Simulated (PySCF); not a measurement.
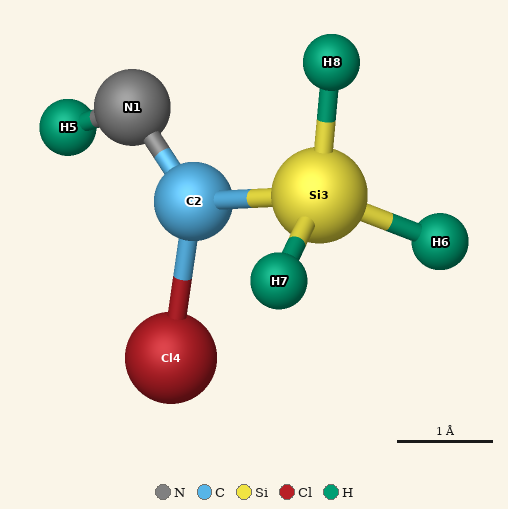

**Figure 1.** The input geometry (ball-and-stick view, seen at a tilt; atoms are numbered from 1 in the order of the input).

# Run report: CH$_{4}$ClNSi, excited-state calculation

CH$_{4}$ClNSi, SMILES N=C([SiH3])Cl, computed with ADC(2)/6-31G*, RHF (PySCF 2.14.0).

The geometry comes from this level: PBE0-D4/def2-TZVP.

## Input file (job.py)
```python
# N=C([SiH3])Cl
from pyscf import gto, scf, adc

mol = gto.M(
    atom='''
N     -0.253223     2.748985    -1.817728
C     -0.790850     0.633814    -0.925966
Si     1.234747    -1.130623     1.436759
Cl    -3.588779    -1.059380    -1.759902
H     -1.550709     3.434577    -3.068726
H      1.932434    -3.591424     0.294230
H     -0.308970    -1.554489     3.735800
H      3.499584     0.410637     2.000086
''',
    spin=0,
    verbose=3,
    basis='6-31g*',
    unit='bohr',
    max_memory=1860,
)

myscf = scf.RHF(mol)
myscf.conv_tol = 1e-10
myscf.kernel()
if not myscf.converged:
    myscf = myscf.newton().run(myscf.mo_coeff, myscf.mo_occ)

myadc = adc.ADC(myscf, frozen=12)
myadc.method = 'adc(2)'

myadc.method_type = 'ee'
e, vec, osc, x = myadc.kernel(nroots=3)

roots = e * 27.211386
print('root  energy (eV)  strength')
for i, (w, f) in enumerate(zip(roots, osc), 1):
    print('%3d %10.4f %10.5f' % (i, w, f))
```

Run as:
```bash
OMP_NUM_THREADS=1 python job.py
```

## Output
```
converged SCF energy = -843.012694707984
MP2 correlation energy of reference state (a.u.) = -0.49103783
root  energy (eV)  strength
  1     5.6420    0.00813
  2     7.0178    0.02393
  3     7.2127    0.00022
```

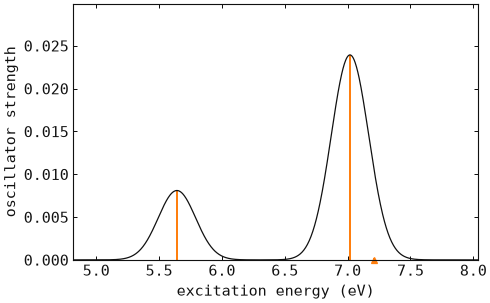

**Figure 2.** Computed excitations as sticks (degenerate states added up, dark ones marked on the axis), with a Gaussian envelope of 0.35 eV full width at half maximum, scaled to the tallest. Of the 3 states the lowest lies at 5.64 eV (f = 0.008); the strongest line is at 7.02 eV, or 177 nm (f = 0.024).

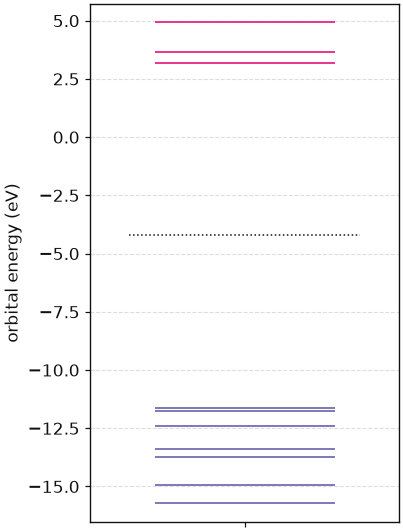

**Figure 3.** Orbital energies near the frontier (SCF reference); the dotted line parts filled from empty levels, and levels within 0.02 eV of each other stand side by side. Highest filled −11.62 eV, lowest empty 3.19 eV, 14.81 eV apart.

## Key numbers

| quantity | value |
| --- | --- |
| outcome | converged |
| SCF energy | −843.012695 hartree |
| correlation energy | −0.491038 hartree |
| basis functions | 72 |
| HOMO of the SCF reference | −11.62 eV |
| LUMO of the SCF reference | 3.19 eV |
| lowest excitation | 5.64 eV |
| hardware | 1 thread of Arm Neoverse V2, 24 GiB of memory available, shared host |
| wall time | 9 s |
| peak memory | 0.38 GiB |
